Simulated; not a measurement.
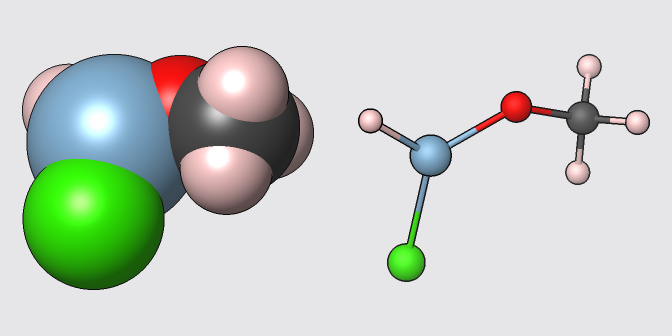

Both panels show the same species. Colours: carbon dark grey, oxygen red, aluminium light blue, chlorine green, hydrogen pink.

The computed structure is the end point of a PBE0-D4/def2-TZVP optimisation.

Description:

Formula CH4AlClO. Its SMILES string is `C[O][AlH][Cl]`. The point group is Cs. Coordination: 1 C tetrahedral; 1 O bent; 1 Al trigonal planar.

More results for the same structure follow; atom numbers are the same in all pictures, views and colours differ.

### Charges

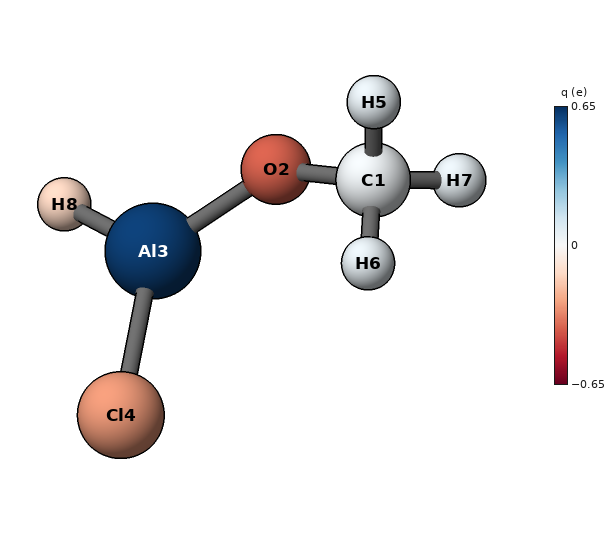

Atoms are coloured by their Mulliken charges. Level of theory: RKS r2SCAN-D4/def2-TZVPP.

**Which atom carries the highest charge (most positive or least negative)?**

Al3 (0.61 e).

**And the lowest?**

O2 (−0.38 e).

List the Mulliken charges.

```tsv
atom	value (e)
C1	0.03
O2	−0.38
Al3	0.61
Cl4	−0.28
H5	0.05
H6	0.05
H7	0.05
H8	−0.13
```

### Vibrations

Harmonic vibrations computed with RKS PBE0-D4/def2-TZVP at a stationary point of the same level.

**How many vibrational modes are there, and where do they lie?**

18 modes: 86, 91, 156, 269, 469, 509, 635, 755, 1182, 1191, 1232, 1485, 1496, 1500, 2012, 3017, 3084, 3092 cm⁻¹.

### Electronic properties

Properties computed with RKS PBE0-D4/def2-TZVPP.

**What is the HOMO energy (Kohn–Sham orbital)?**

−8.47 eV.

**What is the vertical ionisation energy?**

10.69 eV.

**What is the LUMO energy (Kohn–Sham orbital)?**

−0.75 eV.

**Give the dispersion correction at this level.**

−11.9 kJ/mol.

Mulliken values depend strongly on the basis set and can even reverse the polarity of a bond.

Wall times with 8 atoms in the input: PBE0-D4/def2-TZVPP single point, 2.5 s; r2SCAN-D4/def2-TZVPP single point, 4.1 s; PBE0-D4/def2-TZVP relaxation, 20 s; PBE0-D4/def2-TZVPP, 74 s; PBE0-D4/def2-TZVP vibrational analysis, 91 s. They ran on 2 threads (processor not recorded). The times give a sense of scale, and aren't a controlled comparison. The program was a development build.
